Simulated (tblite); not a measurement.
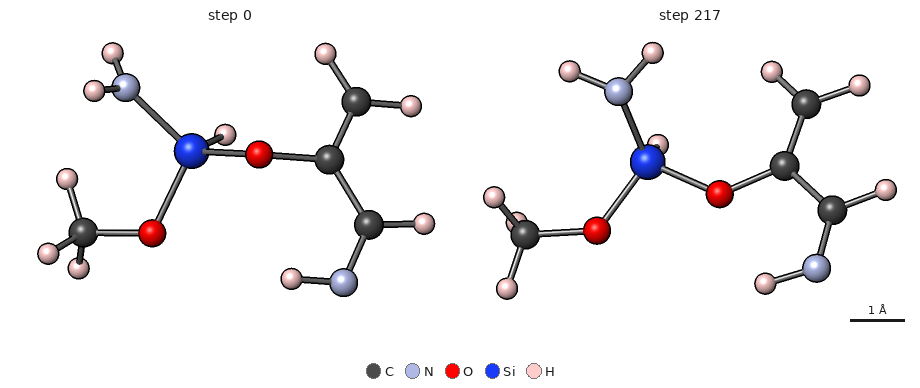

The structure of C4H10N2O2Si before (left) and after (right) a relaxation, at one scale.

Style: ball-and-stick. Shown from a free direction.

The calculation used GFN2-xTB geometry optimisation, gas phase in tblite 0.8.0. 

Q: Describe what moved and what it gained.

A: Over 217 geometry steps the energy falls by 1.071 eV. The largest move after the best rigid fit is that of an H atom, 1.98 Å. Largest moves by element: H 1.98 Å, O 1.17 Å, N 0.69 Å, C 0.53 Å, Si 0.44 Å. Near-neighbour distances that change, for instance: O–Si 1.731 → 1.620 Å, O–Si 1.717 → 1.612 Å, C–O 1.411 → 1.341 Å, C–N 1.307 → 1.257 Å. Among the angles between lasting bonds that change: C–O–Si 117.0° → 131.5°, Si–O–C 114.4° → 126.5°, H–N–H 119.4° → 110.1°. Among other motions, groups turn about C–O by about 80°, O–Si by about 75°, C–O by about 65°.

Run time: the GFN2-xTB geometry optimisation behind this (19 atoms in its input) took 1.9 s of wall time on one thread of Arm Neoverse V1, with a peak memory of 0.18 GiB. The host was shared with other jobs, which can slow a run.
